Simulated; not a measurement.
# Settings and their price: generalised stacking fault on (110) of a KCl-RbCl solid solution (80 atoms)

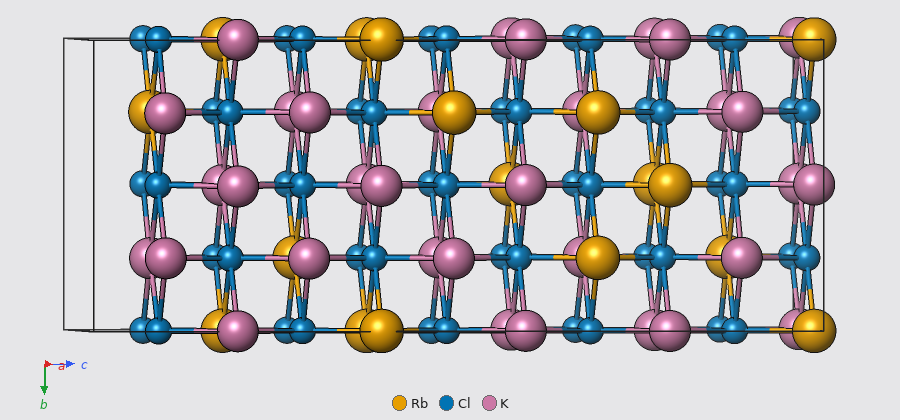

The cell (rubidium orange, chlorine blue, potassium pink). Some periodic images of atoms are drawn too.

The cell holds 80 atoms: 13 Rb, 40 Cl and 27 K. Its edges and angles: a = 7.339 Å, b = 10.379 Å, c = 26.094 Å, α = 90.0°, β = 86.6°, γ = 90.0°. It derives from KCl and RbCl. CsCl-type KCl lattice (a = 3.6697 Å, the value set for the mixture), cell with z along [110], 2 x 2 x 5 periods; the third cell vector is tilted by 0.417 of [001] and lengthened by 0.1 Å, so the cell holds one fault; displaced by a Gaussian of 0.01 Å; 13 of 40 K sites given to Rb at random (lattice constant by Vegard's rule between KCl and RbCl).

Geometry: as built.

Reference run: Kohn-Sham DFT, PBE, PAW (set soft_2), plane waves, cutoff 420 eV, k-mesh 2×1×1, fermi-dirac smearing of 0.05 eV.

* r.m.s. force component: 0.2549 eV/Å
* pressure: 5.439 GPa
* gap (highest filled to lowest empty level): 5.513 eV
* SCF cycles: 7
* time: 41 s on 8 threads of Arm Neoverse V2, shared host

**Question.** The same geometry is run again with each of these changes. How far do the results move, and how long does each run take?
- support functions low
- support functions medium
- support functions high
- accuracy = "medium"

Each row is set against the plane-wave reference (Kohn-Sham DFT, PBE, PAW (set soft_2), plane waves; r.m.s. force component 0.255 eV/Å). Energies are set beside the reference only for runs with its functional, potentials and electron count. Times are for 8 threads of Arm Neoverse V2, shared host. The reference's time includes the DOS, ELF, the stress and grids, which some other runs skip.

| run | Δ force, r.m.s. (meV/Å) | share of r.m.s. force (%) | Δ energy (meV/atom) | Δ pressure (GPa) | Δ gap (eV) | cycles | time | host memory (GiB) |
| --- | --- | --- | --- | --- | --- | --- | --- | --- |
| reference | - | - | - | - | - | 7 | 41 s | 6.8 |
| support functions low | 0.288 | 0.113 | -0.213 | - | 2.0e-4 | 15 | 62 s | 3.1 |
| support functions medium | 0.284 | 0.112 | -0.213 | - | -2.0e-4 | 17 | 67 s | 3.1 |
| support functions high | 0.023 | 0.0091 | -0.0147 | - | -3.0e-4 | 19 | 4.3 min | 6.4 |
| accuracy = "medium" | 0.001 | 3.0e-4 | 0 | 0 | 0 | 7 | 38 s | 6.8 |

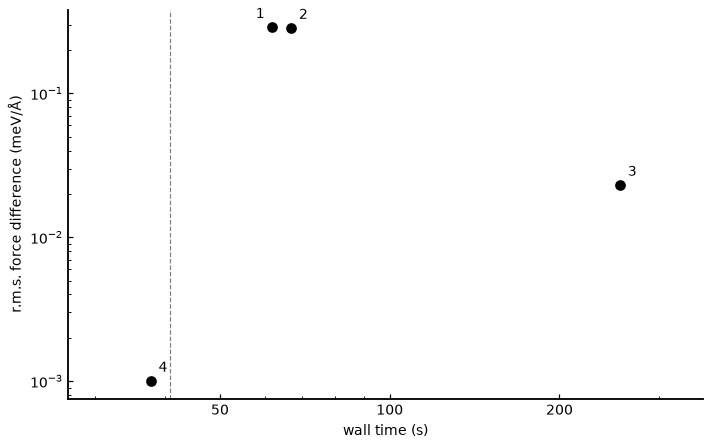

Force difference from the reference against wall time; the dashed line marks the reference's time. Points: 1 support functions low; 2 support functions medium; 3 support functions high; 4 accuracy = "medium".

Accuracy = "medium" had no effect here: forces stay within 0.002 meV/Å and the energy within 0.002 meV/atom. Among numerical settings that move the forces the force difference runs from 0.023 meV/Å (support functions high) to 0.29 meV/Å (support functions low). At 80 atoms the fastest of the runs at a preset level, support functions low, takes roughly 1.5 times the time of plane waves (whose run also made extra analyses, so the like-for-like ratio is larger), in 15 SCF cycles against 7. Differences between support functions and plane waves include what basis error the plane-wave run still has. 

[Hosts, paths, dates, database ids (printed as entryN), source tags and the programs' standing remarks are cut or masked in the printed files.]
